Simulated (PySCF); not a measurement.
BO: EPR calculation

BO, multiplicity 2, SMILES [B]=O, computed with UKS PBE0, pcH-2 on B O, non-relativistic, mean-field spin-orbit, GIAO (PySCF 2.14.0).

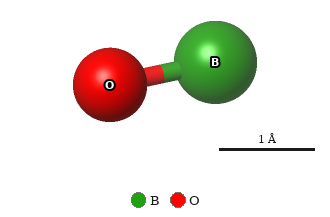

*The structure (ball-and-stick view, seen at a tilt).*

Bond lengths as drawn: B–O 1.20 Å.

### The input
```
{"job": {"kind": "epr", "xc": "PBE0", "basis": "pcH-2"}, "charge": 0, "multiplicity": 2}
B      0.000000    -0.000000    -0.007801
O     -0.000000     0.000000     1.192691
```

The first line tells a small driver script what to run in PySCF; the rest is the geometry in Å.

### What the program printed
```
UKS, coarse grid
  cycle   1  E = -99.78554611  |g| = 6.28e-01
  cycle   2  E = -98.26443300  |g| = 1.91e+00
  cycle   3  E = -99.94842057  |g| = 6.38e-02
  cycle   4  E = -99.95120214  |g| = 2.13e-02
  cycle   5  E = -99.95150695  |g| = 5.65e-03
  cycle   6  E = -99.95155503  |g| = 2.39e-03
  cycle   7  E = -99.95157299  |g| = 1.02e-03
  cycle   8  E = -99.95157667  |g| = 2.41e-04
UKS, final grid
  cycle   1  E = -99.95157604  |g| = 2.68e-04
  cycle   2  E = -99.95157597  |g| = 5.73e-04
  cycle   3  E = -99.95157609  |g| = 4.74e-05
  cycle   4  E = -99.95157610  |g| = 1.13e-05
internal stability: stable
E = -99.95157610 Eh   <S^2> = 0.7622 (exact 0.7500)
g shifts (ppm)      1          2          3
  rmc           -88        -88        -88
  gc             27         27         14
  oz_so       -1720      -1720          0
  total       -1781      -1781        -73
hyperfine (MHz)  atom isotope    a_iso     a_fc   dipolar eigenvalues
    0   11B    1046.72    1046.72    -27.38    -27.38     54.75
    1   17O     -11.37     -11.37    -47.97     23.98     23.98
```

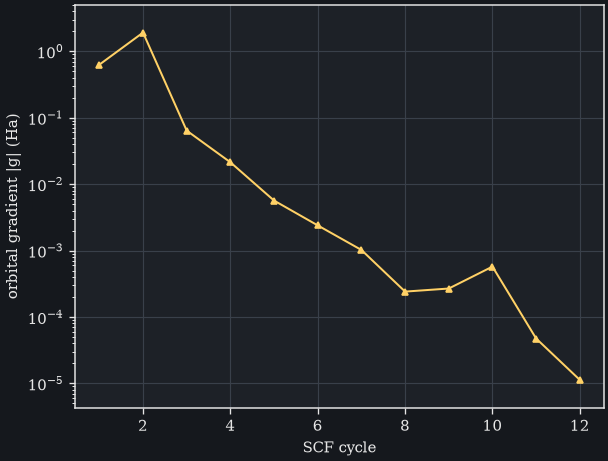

*Convergence of the self-consistent field: orbital gradient |g| against the SCF cycle.*

All cycles printed in the log are drawn one after another.

### Key numbers

```csv
quantity,value
outcome,converged
total energy,−99.951576 hartree
⟨S²⟩,0.762
isotropic g,2.0011
hardware,"2 threads of Intel Xeon @ 2.50GHz (Skylake/Cascade Lake), 189 GiB of memory available, shared host"
wall time,25 s (CPU time 22 s)
peak memory,0.32 GiB
```
